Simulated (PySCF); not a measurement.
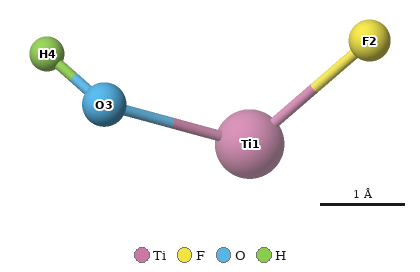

**Figure 1.** The input geometry (ball-and-stick view, seen at a tilt; atoms are numbered from 1 in the order of the input). Sticks mark near contacts. Bond lengths as drawn: F–Ti 2.00 Å, H–O 0.96 Å and O–Ti 1.99 Å.

## Single-point calculation of TiFOH

- system: TiFOH
- method: RKS-based PBE0, Ti def2-TZVP, F def2-TZVP, O def2-TZVP, H def2-TZVP; non-relativistic Hamiltonian; density fitting (PySCF 2.14.0)

### Input file
```python
from pyscf import gto, scf, dft
mol = gto.M(atom='''
Ti     0.000000     0.000000     0.000000
F      1.638300     0.000000     1.147200
O     -1.630100     0.000000     1.141400
H     -2.135600     0.735400     1.495400''',
    basis={'Ti': 'def2-TZVP', 'F': 'def2-TZVP', 'O': 'def2-TZVP', 'H': 'def2-TZVP'},
    charge=0, spin=0)
mf = dft.RKS(mol, xc='PBE0')
mf.grids.atom_grid = (50, 194)
aux = {'Ti': 'def2-universal-JKFIT', 'F': 'def2-universal-JKFIT', 'O': 'def2-universal-JKFIT', 'H': 'def2-universal-JKFIT'}
mf = mf.density_fit(auxbasis=aux)
mf.conv_tol = 1e-08
mf.diis_space = 10
mf.max_cycle = 60
mf.init_guess = 'minao'
mf.verbose = 4
mf.kernel()
```

The script is an equivalent of the set-up of the self-consistent field. The run itself was carried out by a driver, which started from the orbitals of the step before it where there was one and computed the further properties.

Machine: 4 threads of Arm Neoverse V2, 24 GiB of memory available, shared host.

Launched with:
```bash
OMP_NUM_THREADS=4 python axn.py task.json out
```

### The program's output
```
init E= -1024.46298396669
  HOMO = -0.158333566062609  LUMO = -0.125212670401274  gap/eV = 0.90127
cycle= 1 E= -1024.38554199463  delta_E= 0.0774  |g|= 1.34  |ddm|= 1.55
  HOMO = -0.264209878413287  LUMO = -0.214027344977727  gap/eV = 1.36554
cycle= 2 E= -998.820459199068  delta_E= 25.6  |g|= 10.7  |ddm|= 4.05
  HOMO = -0.251149124131383  LUMO = -0.219514274044939  gap/eV = 0.86083
cycle= 3 E= -1022.31406606932  delta_E= -23.5  |g|= 3.84  |ddm|= 3.14
  HOMO = -0.2370663952836  LUMO = -0.178848759521933  gap/eV = 1.58418
cycle= 4 E= -1024.20619663599  delta_E= -1.89  |g|= 1.96  |ddm|= 1.35
  HOMO = -0.241009505533229  LUMO = -0.17463130414029  gap/eV = 1.80624
cycle= 5 E= -1024.59372197147  delta_E= -0.388  |g|= 1.13  |ddm|= 0.779
  HOMO = -0.218145366420323  LUMO = -0.138515176882546  gap/eV = 2.16685
cycle= 6 E= -1024.80884126133  delta_E= -0.215  |g|= 0.344  |ddm|= 0.362
  HOMO = -0.202460754132765  LUMO = -0.118237847411412  gap/eV = 2.29182
cycle= 7 E= -1024.83209810756  delta_E= -0.0233  |g|= 0.0546  |ddm|= 0.167
  HOMO = -0.199335658452235  LUMO = -0.113604525283592  gap/eV = 2.33286
cycle= 8 E= -1024.8328653697  delta_E= -0.000767  |g|= 0.0188  |ddm|= 0.0575
  HOMO = -0.198537724482399  LUMO = -0.11263201063341  gap/eV = 2.33761
cycle= 9 E= -1024.83307685933  delta_E= -0.000211  |g|= 0.01  |ddm|= 0.0398
  HOMO = -0.196848159434452  LUMO = -0.111100168690738  gap/eV = 2.33332
cycle= 10 E= -1024.8332347876  delta_E= -0.000158  |g|= 0.00651  |ddm|= 0.0403
  HOMO = -0.196073212066516  LUMO = -0.11065620586097  gap/eV = 2.32432
cycle= 11 E= -1024.83338809689  delta_E= -0.000153  |g|= 0.00811  |ddm|= 0.0536
  HOMO = -0.193068727785516  LUMO = -0.107828972217581  gap/eV = 2.31949
cycle= 12 E= -1024.83358400682  delta_E= -0.000196  |g|= 0.00315  |ddm|= 0.097
  HOMO = -0.191815970634089  LUMO = -0.107267118808607  gap/eV = 2.30069
cycle= 13 E= -1024.83361903523  delta_E= -3.5e-05  |g|= 0.00133  |ddm|= 0.0331
  HOMO = -0.190669025319245  LUMO = -0.106599950542095  gap/eV = 2.28764
cycle= 14 E= -1024.83363915629  delta_E= -2.01e-05  |g|= 0.00061  |ddm|= 0.0454
  HOMO = -0.190499990227828  LUMO = -0.106660308182463  gap/eV = 2.28139
cycle= 15 E= -1024.83363973664  delta_E= -5.8e-07  |g|= 0.000411  |ddm|= 0.00335
  HOMO = -0.190392388117544  LUMO = -0.106545104647992  gap/eV = 2.28160
cycle= 16 E= -1024.83364006077  delta_E= -3.24e-07  |g|= 0.000223  |ddm|= 0.00391
  HOMO = -0.19032839093078  LUMO = -0.106531346454403  gap/eV = 2.28023
cycle= 17 E= -1024.83364030283  delta_E= -2.42e-07  |g|= 0.000158  |ddm|= 0.00191
  HOMO = -0.190308926326743  LUMO = -0.106533367984353  gap/eV = 2.27965
cycle= 18 E= -1024.83364049157  delta_E= -1.89e-07  |g|= 0.000126  |ddm|= 0.00208
  HOMO = -0.190332029715186  LUMO = -0.106491671914036  gap/eV = 2.28141
cycle= 19 E= -1024.83364057124  delta_E= -7.97e-08  |g|= 7.89e-05  |ddm|= 0.00181
  HOMO = -0.190317204816168  LUMO = -0.106508235601073  gap/eV = 2.28056
cycle= 20 E= -1024.8336405853  delta_E= -1.41e-08  |g|= 3.64e-05  |ddm|= 0.000609
  HOMO = -0.190323238994608  LUMO = -0.106514305563938  gap/eV = 2.28056
cycle= 21 E= -1024.8336405918  delta_E= -6.49e-09  |g|= 2.69e-05  |ddm|= 0.000321
  HOMO = -0.190324769330168  LUMO = -0.106515919043805  gap/eV = 2.28055
```

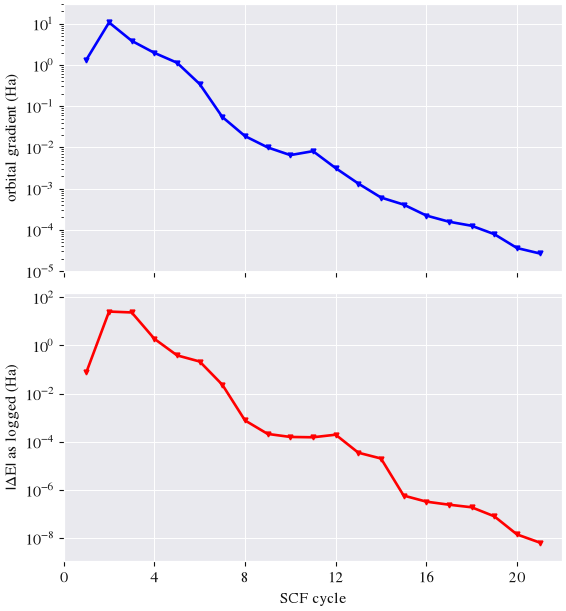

**Figure 2.** Convergence of the self-consistent field: orbital gradient and size of the energy change against the SCF cycle. The residual comes down, with one marked jump up, by a factor of about 8, at step 2.

```
Extra cycle  E= -1024.83364059515  delta_E= -3.35e-09  |g|= 2.66e-05  |ddm|= 0.000151
converged SCF energy = -1024.83364059515
```

### Key numbers

```csv
quantity,value
outcome,converged
SCF energy,−1024.833641 hartree
wall time,8.6 s (CPU time 28 s)
peak memory,0.5 GiB
```
